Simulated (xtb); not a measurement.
# C6H11Al (AlEt2(CCH)) at GFN2-xTB (GBSA thf, surface grid tight)

We compute a structure relaxation of C6H11Al (AlEt2(CCH)). 

Program for the calculation: xtb 6.7.1.

1 further run of the same task is left out (set aside as unsound or not needed).

## Step 1: The structure to begin with

C6H11Al: 18 atoms, total charge 0, spin state singlet. SMILES: `C#[C][Al]([CH2]C)[CH2]C`. The shape was relaxed beforehand at GFN2-xTB. This is one conformer, not always the lowest. The run starts from this shape.

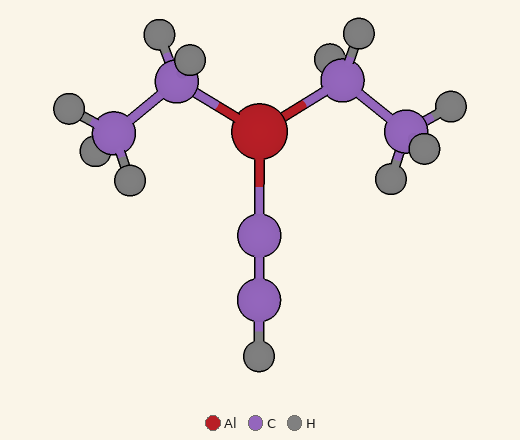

Viewed from a chosen angle; aluminium red, carbon purple, hydrogen grey.

## Step 2: A structure relaxation at GFN2-xTB (GBSA thf, surface grid tight)

Contents of xtb.inp:

```
$chrg 0
$spin 0
$gbsa
   gbsagrid=tight
$end
```

Contents of coord:

```
$coord
      0.145414425290      0.244341587914     -0.021353905208  al
      3.865510376967      0.209967469707      0.713844043577  c
      4.579108756148     -2.260736054674      2.066869051548  c
      4.455256105940      1.823075484210      1.884869528485  h
      5.008567915231      0.365473032503     -1.015765586509  h
      6.613795771794     -2.405980404612      2.362157655782  h
      3.651291023479     -2.376443985284      3.901963193911  h
      3.969898848091     -3.891210652262      0.964516214009  h
     -1.799510599436      3.405286476576     -0.800790342571  c
     -4.345047278352      2.713646714963     -2.019682590216  c
     -0.758951806172      4.677960329727     -2.073180736804  h
     -2.170293762349      4.543676391311      0.898678155827  h
     -5.505565886007      4.383314232376     -2.356847525372  h
     -4.050854715270      1.758201186352     -3.820497100678  h
     -5.402708093044      1.427858162506     -0.806157164765  h
     -1.673541455969     -2.965811769033      0.019993302399  c
     -2.800781986569     -4.957696487956      0.040081091103  c
     -3.781587639772     -6.694940611585      0.061283818222  h
$end
```

Started as:

```bash
xtb coord --input xtb.inp --gbsa thf --opt --gfn2 -P 1 > out.txt
```

Log:

```text
* xtb version 6.7.1
   ID    Z sym.   atoms
    1   13 al     1
    2    6 c      2, 3, 9, 10, 16, 17
    3    1 h      4-8, 11-15, 18

           -------------------------------------------------
          |                Calculation Setup                |
           -------------------------------------------------

          program call               : xtb coord --input xtb.inp --gbsa thf --opt --gfn2 -P 1
          coordinate file            : coord
          omp threads                :                     1

           -------------------------------------------------
          |                 G F N 2 - x T B                 |
           -------------------------------------------------

      * Hamiltonian:
        H0-scaling (s, p, d)           1.850000    2.230000    2.230000
        zeta-weighting                 0.500000
      * Dispersion:
        s8                             2.700000
        a1                             0.520000
        a2                             5.000000
        s9                             5.000000
      * Repulsion:
        kExp                           1.500000    1.000000
        rExp                           1.000000
      * Coulomb:
        alpha                          2.000000
        third order                    shell-resolved
        anisotropic                    true
        a3                             3.000000
        a5                             4.000000
        cn-shift                       1.200000
        cn-exp                         4.000000
        max-rad                        5.000000

      * Solvation model:               GBSA
        Solvent                        thf
        Parameter file                 internal GFN2-xTB/GBSA
        Dielectric constant                7.6000E+00
        Reference state                gsolv [1 M gas/solution]
        Free energy shift                  3.3994E-03 Eh       2.1331E+00 kcal/mol
        Temperature                        2.9815E+02 K
        Density                            8.8300E-01 kg/L
        Solvent mass                       7.2106E+01 g/mol
        Interaction kernel             Still
        Born radius scaling (c1)           1.5128E+00
        Born radii integrator          GBOBC
        Born offset                        6.0704E-04 a0       1.1471E-03 AA
        H-bond correction              true
        Ion screening                  false
        Surface tension                    1.0000E-05 Eh       1.5569E+01 dyn/cm
        Grid points                               974 per atom

          ...................................................
          :                      SETUP                      :
          :.................................................:
          :  # basis functions                  45          :
          :  # atomic orbitals                  44          :
          :  # shells                           26          :
          :  # electrons                        38          :
          :  max. iterations                   250          :
          :  Hamiltonian                  GFN2-xTB          :
          :  restarted?                      false          :
          :  GBSA solvation                   true          :
          :  PC potential                    false          :
          :  electronic temp.          300.0000000     K    :
          :  accuracy                    1.0000000          :
          :  -> integral cutoff          0.2500000E+02      :
          :  -> integral neglect         0.1000000E-07      :
          :  -> SCF convergence          0.1000000E-05 Eh   :
          :  -> wf. convergence          0.1000000E-03 e    :
          :  Broyden damping             0.4000000          :
          :  net charge                          0          :
          :  unpaired electrons                  0          :
          ...................................................

 iter      E             dE          RMSdq      gap      omega  full diag
   1    -19.7166793 -0.197167E+02  0.143E+01    3.78       0.0  T
   2    -19.7351838 -0.185045E-01  0.790E+00    4.01       1.0  T
   3    -19.5303451  0.204839E+00  0.393E+00    3.65       1.0  T
[... 9 lines of this table left out ...]
  13    -19.7573071 -0.616790E-09  0.440E-04    4.11      53.5  T

   *** convergence criteria satisfied after 13 iterations ***

         #    Occupation            Energy/Eh            Energy/eV
      -------------------------------------------------------------
         1        2.0000           -0.5913925             -16.0926
       ...           ...                  ...                  ...
        13        2.0000           -0.4329169             -11.7803
        14        2.0000           -0.4218639             -11.4795
        15        2.0000           -0.4195205             -11.4157
[... 8 lines of this table left out ...]
        24                         -0.0990062              -2.6941
       ...                                ...                  ...
        44                          1.2715987              34.6020
      -------------------------------------------------------------
                  HL-Gap            0.1509664 Eh            4.1080 eV
             Fermi-level           -0.2786841 Eh           -7.5834 eV

[... 12 lines left out ...]
         :: total energy             -19.412376911887 Eh    ::
[... 45 lines left out ...]
          :   energy convergence         0.5000000E-05 Eh   :
          :   grad. convergence          0.1000000E-02 Eh/α :
[... 26 lines left out ...]
 * total energy  :   -19.4123769 Eh     change       -0.2392717E-09 Eh
[... 16 lines left out ...]
 * total energy  :   -19.4123991 Eh     change       -0.2214433E-04 Eh
[... 16 lines left out ...]
 * total energy  :   -19.4124128 Eh     change       -0.1378234E-04 Eh
[... 16 lines left out ...]
 * total energy  :   -19.4124191 Eh     change       -0.6232551E-05 Eh
[... 16 lines left out ...]
 * total energy  :   -19.4124298 Eh     change       -0.1068545E-04 Eh
[... 18 lines left out ...]
 * total energy  :   -19.4124353 Eh     change       -0.5537179E-05 Eh
[... 17 lines left out ...]
 * total energy  :   -19.4124417 Eh     change       -0.6409093E-05 Eh
[... 16 lines left out ...]
 * total energy  :   -19.4124458 Eh     change       -0.4105334E-05 Eh
[... 4 lines left out ...]
   *** GEOMETRY OPTIMIZATION CONVERGED AFTER 8 ITERATIONS ***
[... 2 lines left out ...]
 total energy gain   :        -0.0000689 Eh       -0.0432 kcal/mol
[... 15 lines left out ...]
 final structure:
[... 39 lines left out ...]
          |                Final Singlepoint                |
[... 18 lines left out ...]
          :  -> SCF convergence          0.1000000E-05 Eh   :
          :  -> wf. convergence          0.1000000E-03 e    :
[... 10 lines left out ...]
   *** convergence criteria satisfied after 3 iterations ***
[... 28 lines left out ...]
         :: total energy             -19.412445808485 Eh    ::
[... 19 lines left out ...]
           -------------------------------------------------
          |                Property Printout                |
           -------------------------------------------------

    * Orbital Energies and Occupations

         #    Occupation            Energy/Eh            Energy/eV
      -------------------------------------------------------------
         1        2.0000           -0.5912469             -16.0886
       ...           ...                  ...                  ...
         7        2.0000           -0.4821236             -13.1193
         8        2.0000           -0.4803715             -13.0716
         9        2.0000           -0.4796167             -13.0510
[... 20 lines of this table left out ...]
        30                          0.1741657               4.7393
       ...                                ...                  ...
        44                          1.2682815              34.5117
      -------------------------------------------------------------
                  HL-Gap            0.1507826 Eh            4.1030 eV
             Fermi-level           -0.2790129 Eh           -7.5923 eV

     #   Z          covCN         q      C6AA      α(0)
     1  13 al       2.570     0.289    96.292    20.083
     2   6 c        3.654    -0.165    24.048     7.041
     3   6 c        3.776    -0.098    22.395     6.743
[... 14 lines of this table left out ...]
    18   1 h        0.928     0.064     2.157     2.296

 Mol. C6AA /au·bohr⁶  :       3300.212382
 Mol. C8AA /au·bohr⁸  :     101329.190428
 Mol. α(0) /au        :         93.372907

Wiberg/Mayer (AO) data.
largest (>0.10) Wiberg bond orders for each atom

 ---------------------------------------------------------------------------
     #   Z sym  total        # sym  WBO       # sym  WBO       # sym  WBO
 ---------------------------------------------------------------------------
     1  13 al   3.535 --     9 c    0.978     2 c    0.978    16 c    0.943
                            17 c    0.163
     2   6 c    3.924 --     3 c    0.992     1 al   0.978     5 h    0.923
                             4 h    0.918
     3   6 c    3.996 --     2 c    0.992     6 h    0.984     7 h    0.980
                             8 h    0.975
     4   1 h    0.996 --     2 c    0.918
     5   1 h    0.998 --     2 c    0.923
     6   1 h    0.997 --     3 c    0.984
     7   1 h    0.999 --     3 c    0.980
     8   1 h    0.998 --     3 c    0.975
     9   6 c    3.924 --    10 c    0.992     1 al   0.978    12 h    0.923
                            11 h    0.919
    10   6 c    3.996 --     9 c    0.992    13 h    0.984    14 h    0.980
                            15 h    0.975
    11   1 h    0.996 --     9 c    0.919
    12   1 h    0.998 --     9 c    0.923
    13   1 h    0.997 --    10 c    0.984
[... 4 lines of this table left out ...]
    18   1 h    0.993 --    17 c    0.963
 ---------------------------------------------------------------------------

Topologies differ in total number of bonds
Writing topology from bond orders to xtbtopo.mol

molecular dipole:
                 x           y           z       tot (Debye)
 q only:        0.166       0.299      -0.006
   full:        0.133       0.238      -0.006       0.693
molecular quadrupole (traceless):
                xx          xy          yy          xz          yz          zz
 q only:       -0.262       0.062      -0.175      -0.269       0.147       0.437
  q+dip:        0.192       2.849       3.664      -0.022      -0.093      -3.856
   full:       -1.192       0.744      -0.258      -0.783       0.460       1.450

           -------------------------------------------------
          |                Geometry Summary                 |
           -------------------------------------------------

      molecular mass/u    :      110.1333022
   center of mass at/Å    :       -0.1027281      -0.1840699      -0.0013556
  moments of inertia/u·Å² :        0.2154429E+03   0.3663698E+03   0.5659969E+03
rotational constants/cm⁻¹ :        0.7824641E-01   0.4601262E-01   0.2978396E-01

 * 13 selected distances

     #   Z          #   Z                                           value/Å
     2   6 c        3   6 c                                       1.5388007 (max)
     2   6 c        4   1 h                                       1.1000713
     2   6 c        5   1 h                                       1.1003044
     3   6 c        6   1 h                                       1.0908260
     3   6 c        7   1 h                                       1.0899745 (min)
     3   6 c        8   1 h                                       1.0901132
     9   6 c       10   6 c                                       1.5387265
     9   6 c       11   1 h                                       1.1001085
     9   6 c       12   1 h                                       1.1002470
    10   6 c       13   1 h                                       1.0908251
    10   6 c       14   1 h                                       1.0899801
    10   6 c       15   1 h                                       1.0900878
    16   6 c       17   6 c                                       1.2117764

 * 2 distinct bonds (by element types)

   Z      Z             #   av. dist./Å        max./Å        min./Å
   1 H    6 C          10     1.0942538     1.1003044     1.0899745
   6 C    6 C           3     1.4297678     1.5388007     1.2117764

optimized geometry written to: xtbopt.coord

           -------------------------------------------------
          | TOTAL ENERGY              -19.412445808485 Eh   |
          | GRADIENT NORM               0.000266586602 Eh/α |
          | HOMO-LUMO GAP               4.103002688033 eV   |
           -------------------------------------------------

------------------------------------------------------------------------
------------------------------------------------------------------------
 total:
 * wall-time:     0 d,  0 h,  0 min,  0.133 sec
 *  cpu-time:     0 d,  0 h,  0 min,  0.130 sec
 * ratio c/w:     0.976 speedup
 SCF:
 * wall-time:     0 d,  0 h,  0 min,  0.013 sec
 *  cpu-time:     0 d,  0 h,  0 min,  0.013 sec
 * ratio c/w:     0.990 speedup
 ANC optimizer:
 * wall-time:     0 d,  0 h,  0 min,  0.098 sec
 *  cpu-time:     0 d,  0 h,  0 min,  0.097 sec
 * ratio c/w:     0.983 speedup
```

Standard error:

```text
normal termination of xtb
```

Wall time 0.17 s (1 thread of Intel Xeon at 2.70GHz, shared host).

Steps, from the record of the run:

```tsv
step	energy from the first frame kept (eV)
0	0.0000
1	-0.0006
2	-0.0010
3	-0.0011
4	-0.0014
5	-0.0016
6	-0.0018
7	-0.0019
```

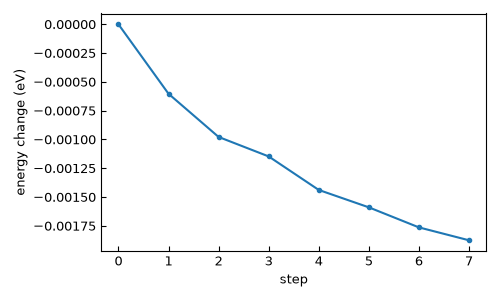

Energy along the run.

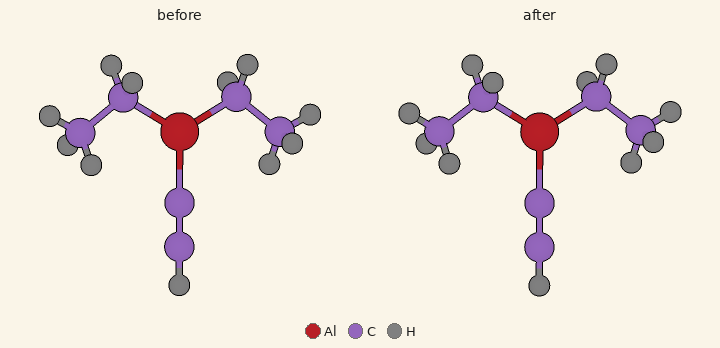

Before and after, at one scale.

After the run. Some bond lengths: Al1–C2 2.008 Å, C2–C3 1.539 Å, Al1–C9 2.008 Å, C9–C10 1.539 Å, Al1–C16 1.958 Å, C16–C17 1.212 Å, C2–H4 1.100 Å, C2–H5 1.100 Å, C3–H6 1.091 Å, C3–H7 1.090 Å, C3–H8 1.090 Å, C9–H11 1.100 Å, C9–H12 1.100 Å, C10–H13 1.091 Å, C10–H14 1.090 Å, C10–H15 1.090 Å. Some angles: Al1–C2–C3 111.1°, C2–Al1–C9 122.7°, C2–Al1–C16 118.6°, C9–Al1–C16 118.7°, Al1–C9–C10 111.1°, Al1–C16–C17 179.9°, Al1–C2–H4 111.6°, Al1–C2–H5 111.7°, C3–C2–H4 109.1°, C3–C2–H5 108.3°.

## Step 3: Outcome

Level: GFN2-xTB (GBSA thf, surface grid tight).

| quantity | value |
| --- | --- |
| total energy at the end | -19.41245 Eh |
| dipole moment | 0.69 D |
| HOMO energy | -9.64 eV |
| LUMO energy | -5.54 eV |
| HOMO–LUMO gap | 4.10 eV |
| dispersion energy | -25.74 kJ/mol |
| solvent term in the energy | -31.9 kJ/mol |
| mean polarisability (D4 model) | 93.4 bohr³ |

In words: At the final geometry: Some bond lengths: Al1–C2 2.008 Å, C2–C3 1.539 Å, Al1–C9 2.008 Å, C9–C10 1.539 Å, Al1–C16 1.958 Å, C16–C17 1.212 Å, C2–H4 1.100 Å, C2–H5 1.100 Å, C3–H6 1.091 Å, C3–H7 1.090 Å, C3–H8 1.090 Å, C9–H11 1.100 Å, C9–H12 1.100 Å, C10–H13 1.091 Å, C10–H14 1.090 Å, C10–H15 1.090 Å. Some angles: Al1–C2–C3 111.1°, C2–Al1–C9 122.7°, C2–Al1–C16 118.6°, C9–Al1–C16 118.7°, Al1–C9–C10 111.1°, Al1–C16–C17 179.9°, Al1–C2–H4 111.6°, Al1–C2–H5 111.7°, C3–C2–H4 109.1°, C3–C2–H5 108.3°. The optimisation took 8 steps and changed the energy by -0.002 eV. Mulliken charges run from -0.16 on C2 to +0.29 on Al1.
